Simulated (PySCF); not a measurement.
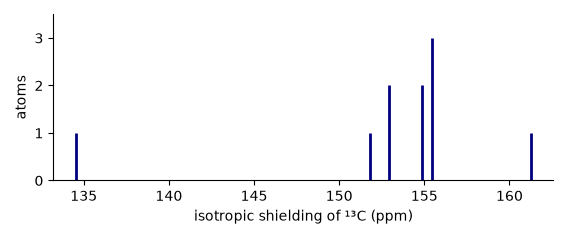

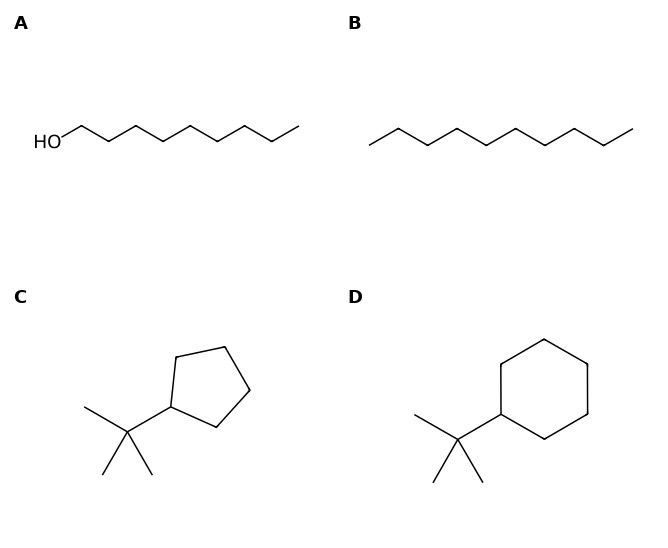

The sticks are computed shieldings of one of the molecules, for one fixed geometry (PBE0-D3(BJ)/def2-SVP) with near-equal lines merged to their mean. Low shielding means a high chemical shift. Method: GIAO PBE0/pcSseg-1 NMR shielding, non-relativistic, gas phase (PySCF 2.14.0).

**Match the spectrum to a structure.**

D, `CC(C)(C)C1CCCCC1`. Its 10 C atoms give lines at 134.5, 151.8, 152.9 (2 atoms), 154.9 (2 atoms), 155.5 (3 atoms), 161.2 ppm.

Time and hardware: 3 timed runs behind this (PBE0/pcSseg-1 NMR shielding; inputs of 27 to 32 atoms) took 74 s to 1.9 min of wall time each, on one thread (processor not recorded).
